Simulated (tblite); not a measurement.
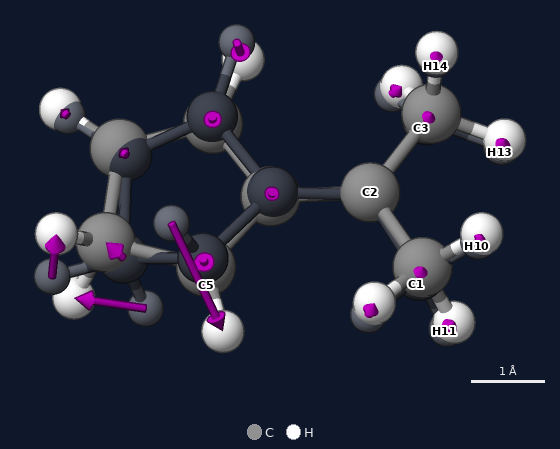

This is a relaxation of C8H11 (multiplicity 2). The starting structure is drawn faded, the final one solid; purple arrows show the displacements, at their true length. The two geometries are superimposed by the best rigid fit.

The picture is a ball-and-stick view, seen at a tilt.

Level of theory: GFN2-xTB geometry optimisation, gas phase (tblite 0.8.0). 

Atoms of which element are displaced furthest, and by how much?

Hydrogen: up to 1.83 Å, against 0.44 Å for carbon.

Describe the change and its energy.

The largest move after the best rigid fit is that of an H atom, 1.83 Å. By element the largest moves are H 1.83 Å, C 0.44 Å. Near-neighbour distances that change, for instance: C–C 1.475 → 1.389 Å, C–C 1.324 → 1.388 Å, C–H 1.116 → 1.073 Å, C–H 1.129 → 1.090 Å. Bond angles that change, for instance: C–C–H 109.8° → 127.0°, C–C–H 106.0° → 122.6°, C–C–C 99.9° → 110.4°. After 70 geometry steps the energy has fallen by 163.2 kJ/mol.

The GFN2-xTB geometry optimisation behind this (19 atoms in its input) took 0.34 s of wall time on one thread of Intel Xeon 6975P-C, with a peak memory of 0.18 GiB. The host was shared with other jobs, which can slow a run.
